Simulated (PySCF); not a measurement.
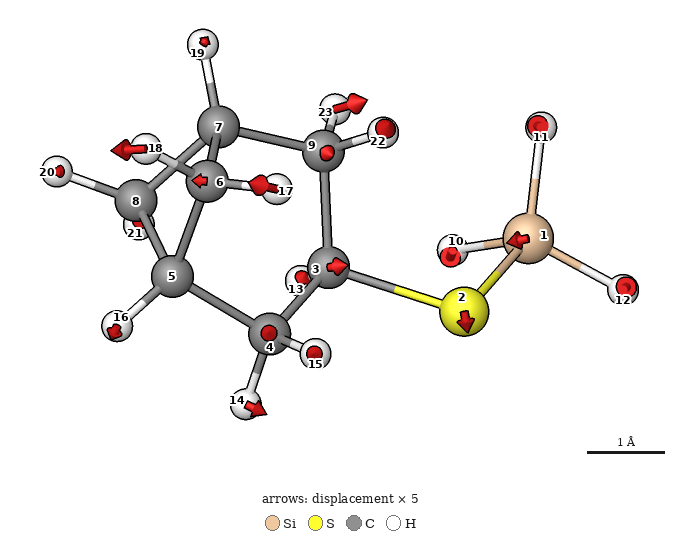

This is a relaxation of C7H14SSi. The starting structure is drawn; red arrows show the displacements, magnified 5 times. The two geometries are superimposed by the best rigid fit.

A ball-and-stick model, seen at a tilt.

The start comes from GFN2-xTB. Its atoms were then displaced at random by about 0.01 Å.

All numbers below come from PySCF 2.14.0, density-fitted response routines, PBE0-D3(BJ)/def2-SVP geometry optimisation, gas phase. 

Q: What did the optimiser do to the structure, and how much energy did it gain?

A: The atom that moves furthest after the best rigid fit is H23 (0.12 Å). By element the largest moves are H 0.12 Å, Si 0.06 Å, C 0.06 Å, S 0.06 Å. Among the contacts that change: Si1–H12 1.424 → 1.491 Å, C3–C4 1.491 → 1.535 Å, C4–H14 1.070 → 1.101 Å, Si1–H10 1.469 → 1.497 Å. Bond angles that change, for instance: S2–Si1–H11 109.1° → 113.4°, H22–C9–H23 110.8° → 106.6°, H11–Si1–H12 113.1° → 109.1°. After 4 geometry steps the energy has fallen by 25.4 kJ/mol.

The PBE0-D3(BJ)/def2-SVP geometry optimisation behind this (23 atoms in its input) needed 3.6 min of wall time on one thread of Arm Neoverse N1, with a peak memory of 1 GiB. The host was shared, so the time is rough.
